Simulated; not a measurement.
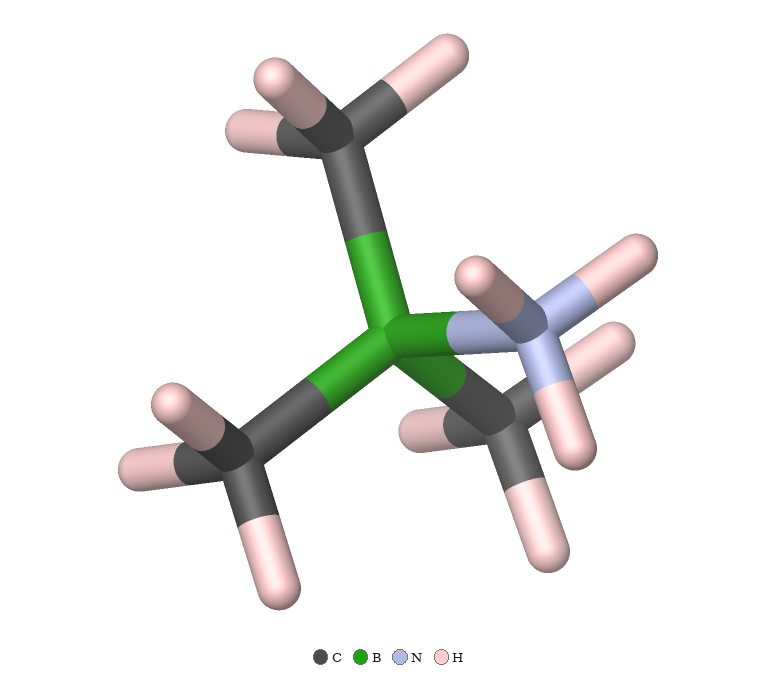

Starting geometry of the run.

The calculation was set up as follows.

```yaml
crystal:
  periodic: [false, false, false]
  atoms:
    - {symbol: C, position_ang: [-0.656532, 0.249543, -1.485578]}
    - {symbol: B, position_ang: [0.064301, -0.037220, -0.067941]}
    - {symbol: C, position_ang: [1.424934, 0.805249, 0.156666]}
    - {symbol: C, position_ang: [0.199303, -1.606860, 0.291955]}
    - {symbol: N, position_ang: [-0.997911, 0.566561, 1.074086]}
    - {symbol: H, position_ang: [-0.824765, 1.316898, -1.683751]}
    - {symbol: H, position_ang: [-0.028782, -0.114651, -2.305412]}
    - {symbol: H, position_ang: [-1.624210, -0.258617, -1.595951]}
    - {symbol: H, position_ang: [1.862281, 0.673225, 1.155716]}
    - {symbol: H, position_ang: [1.303709, 1.884962, -0.005641]}
    - {symbol: H, position_ang: [2.190451, 0.476982, -0.554010]}
    - {symbol: H, position_ang: [0.610422, -1.793068, 1.293505]}
    - {symbol: H, position_ang: [0.882645, -2.094905, -0.410679]}
    - {symbol: H, position_ang: [-0.749813, -2.155644, 0.222360]}
    - {symbol: H, position_ang: [-1.149537, 1.560546, 0.931159]}
    - {symbol: H, position_ang: [-1.895242, 0.094946, 1.012412]}
    - {symbol: H, position_ang: [-0.630254, 0.431451, 2.011103]}
basis:
  gaussian: {orbitals: "6-31G*"}
hamiltonian: {xc: {name: r2SCAN}, dispersion: rvv10}
md: {timestep: 1 fs, n_steps: 50, ensemble: nvt_nose_hoover, temperature: 500, initial_velocities: maxwell_boltzmann, seed: 376}
```

Command:

```sh
dft run in.yaml --threads 4 --pin off --events-out ev --progress --plain --max-ram 11315MiB
```

What the program printed (its end):

```
mean field -5468.12097361 eV, -200.9497393546 hartree, gradient 1.6e-5 eV, S^2 0.000000; 1 other end points of the search recorded, 0 dependent functions left out
the calculation of the forces begins
reference -5468.12098151 eV, -200.9497396448 hartree; 21, 21 occupied and 78, 78 virtual orbitals, 1366 factors
md step    50: t =    50.00 fs  T =   235.6 K  F+E_penalty+E_count = -5468.12097361 eV  E_kin = 0.456895 eV  conserved = -5467.72119279 eV  (28 SCF iters)
Total energy: -5468.12098151 eV, -200.9497396448 hartree
Atom 0 at    -0.638126     0.244233    -1.508858 Å, force     0.843106    -0.343638    -0.542360 eV/Å
Atom 1 at     0.122226    -0.010806    -0.082019 Å, force    -1.858253    -2.057342    -0.412864 eV/Å
Atom 2 at     1.395390     0.846125     0.165108 Å, force     1.060916    -0.053698     0.676861 eV/Å
Atom 3 at     0.182856    -1.665602     0.294063 Å, force    -0.175874     0.403088     0.358809 eV/Å
Atom 4 at    -1.007636     0.572247     1.094003 Å, force    -1.201547     1.249819    -0.317633 eV/Å
Atom 5 at    -0.994941     1.284146    -1.625221 Å, force    -0.378388    -0.215219    -0.141284 eV/Å
Atom 6 at     0.225329     0.195172    -2.209704 Å, force    -0.307097     0.017495    -0.035163 eV/Å
Atom 7 at    -1.351962    -0.528787    -1.932793 Å, force     0.326970     0.919395     0.768773 eV/Å
Atom 8 at     1.847975     0.571523     1.162606 Å, force    -0.323537     0.859525    -0.534046 eV/Å
Atom 9 at     1.237131     1.923739    -0.011746 Å, force     0.156963     0.031196     0.548919 eV/Å
Atom 10 at     2.171931     0.568222    -0.542683 Å, force     0.277049    -0.197364    -0.389804 eV/Å
Atom 11 at     1.118185    -2.011172     0.780911 Å, force    -0.287728     0.310732     0.237252 eV/Å
Atom 12 at     0.041544    -2.425160    -0.505161 Å, force    -0.146987     0.692401    -0.090573 eV/Å
Atom 13 at    -0.673179    -1.833444     1.006100 Å, force     0.662548    -0.347434    -0.257893 eV/Å
Atom 14 at    -1.203870     1.609034     0.918845 Å, force     0.421661    -1.615050     0.325679 eV/Å
Atom 15 at    -1.942275     0.097004     0.980578 Å, force     1.194732     0.419205     0.312580 eV/Å
Atom 16 at    -0.686323     0.485713     2.074957 Å, force    -0.264531    -0.073111    -0.507254 eV/Å
Dipole moment:    -0.580254     0.395402     0.648080 e Å
```

The run converged.

Run time: a run of the calculation behind this (17 atoms in its input) needed 83 s on 4 threads of Intel Xeon 6975P-C. The host was shared, and the program was a development build.
